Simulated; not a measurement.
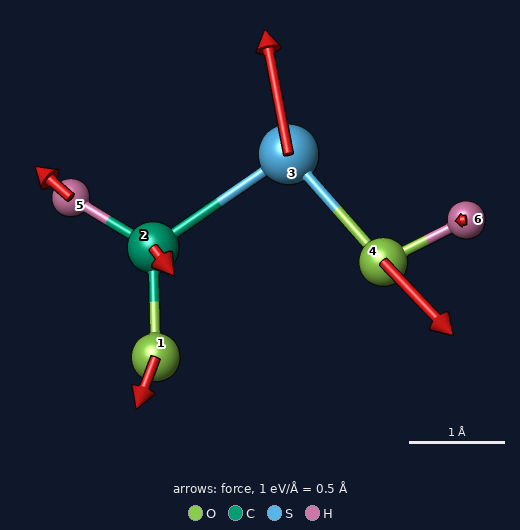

Starting geometry of CH2O2S with the computed forces as red arrows. Style: ball-and-stick. Shown at a tilt.

The run was meant to prepare an end point of a later path (torsion) calculation, from a guessed geometry; whether the relaxed structure still is that end point isn't judged here.

Computed with RKS PBE/cc-pVDZ. (no spin polarisation; force threshold 0.015 eV/Å; at most 40 steps)

> What follows when this structure is relaxed?

It isn't relaxed: the largest force vector, on S3, is 2.86 eV/Å. The final displacements have little in common with the starting forces (cosine between the two patterns 0.06). The largest move after the best rigid fit is that of H6, 1.36 Å. By element the largest moves are H 1.36 Å, O 0.58 Å, S 0.34 Å, C 0.23 Å. Among the contacts that change: S3–O4 1.630 → 1.687 Å, C2–S3 1.734 → 1.765 Å, C2–H5 1.090 → 1.117 Å, O4–H6 0.985 → 1.012 Å. Bond angles that change, for instance: S3–O4–H6 105.8° → 99.8°. Among other motions, groups turn about S3–O4 by about 180°. Over 26 accepted moves (33 points after the start) the energy falls by 50.8 kJ/mol. The largest force component goes from 2.1 to 0.0026 eV/Å. The line search rejected the trial steps at points 4, 9, 13, 18, 22, 32 of the run, counted from 0. 1 step only repeated the SCF at the same geometry. The run took of the order of 100 core-seconds on a shared host.
